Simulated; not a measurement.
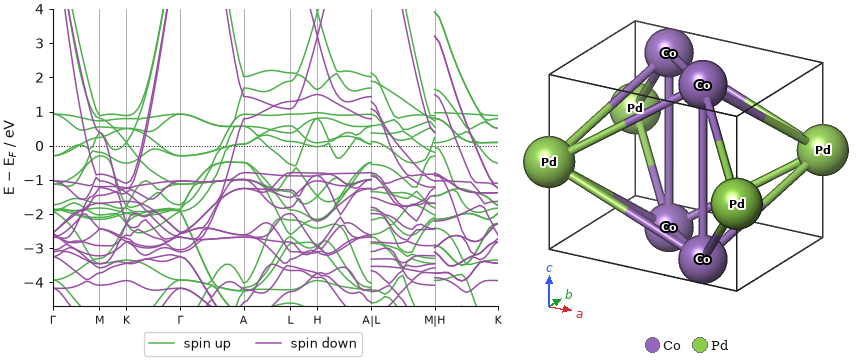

Band structure, beside the structure. Energies are counted from the Fermi level.

The input:

```
crystal:
  lattice:
    - [4.1010679257, 0.0, 0.0]
    - [-2.0505339628, 3.5516290063, 0.0]
    - [0.0, 0.0, 2.6143094254]
  atoms:
    - { symbol: Co, position: [0.3333333333, 0.6666666667, 0.0], spin: -2.09 }
    - { symbol: Co, position: [0.6666666667, 0.3333333333, 0.0], spin: -2.09 }
    - { symbol: Pd, position: [0.0, 0.0, 0.5], spin: -0.38 }
basis:
  ecutwfc: 420
kpoints:
  mp_grid: { grid: [12, 12, 18] }
  band_path:
    path:
      - [[0.0, 0.0, 0.0], [0.5, 0.0, 0.0], [0.33333333, 0.33333333, 0.0], [0.0, 0.0, 0.0], [0.0, 0.0, 0.5], [0.5, 0.0, 0.5], [0.33333333, 0.33333333, 0.5], [0.0, 0.0, 0.5]]
      - [[0.5, 0.0, 0.5], [0.5, 0.0, 0.0]]
      - [[0.33333333, 0.33333333, 0.5], [0.33333333, 0.33333333, 0.0]]
    npoints: 14
hamiltonian:
  xc: pbe
scf:
  occupations: { method: gaussian, width: 0.1 }
  n_extra_bands: 7
output:
  forces: true
  stress: true
  eigenvalues: true
  populations: true
  dos: { projected: true, de: 0.02, nscf_kmesh: { grid: [15, 15, 22] } }
  bader: true
  write_density: true
  write_potential: true
  elf: true
  volumetric_format: npy
magnetization:
  spin_polarized: true
checkpoint:
  read: start.run
  write: ck
  compress: false
  write_wavefunctions: false
  write_every: 100000
```

Launched with:
```bash
dft run input.yaml --threads 4 --pin off --max-ram 8192MiB --backend cpu --events-out ev --progress --plain --runs-dir out
```

**Does this material conduct, going by its bands?**

A metal: 4 spin-up and 3 spin-down bands cross the Fermi level along this path.

**Which levels at Γ lie nearest to the Fermi level?**

At Γ the nearest levels lie 0.30 eV below and 0.92 eV above the Fermi level.

The structure is an invented one, so it need not be a known or stable phase.

Cost: the run behind this (3 atoms in its input, 2 SCF iterations) took 17 s of wall time on 4 threads of Intel Xeon Platinum 8375C (Ice Lake), with a peak memory of 0.69 GiB. The host was shared, so the time is rough. The program was a development build.
